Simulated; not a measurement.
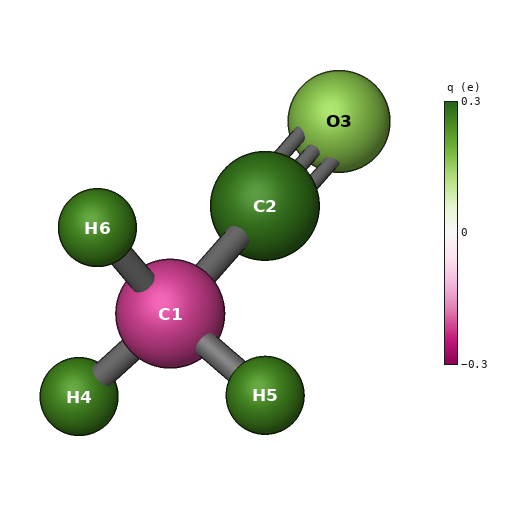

Atoms are coloured by their Mulliken charges. The species has charge +1 and is a spin singlet. The geometry was computed by an optimisation with PBE0-D4/def2-TZVP. No frequency run is at hand to confirm it as a minimum. Method: RKS PBE0-D4/def2-TZVP.

Give the Mulliken charges atom by atom.

```
atom  value (e)
  C1      −0.21
  C2       0.28
  O3       0.17
  H4       0.26
  H5       0.26
  H6       0.26
```

Mulliken values depend strongly on the basis set and can even reverse the polarity of a bond.

Time and hardware: the PBE0-D4/def2-TZVP relaxation behind this (6 atoms in its input) needed 6 s of wall time on 2 threads of Arm Neoverse V2. The host was shared, and the program was a development build.
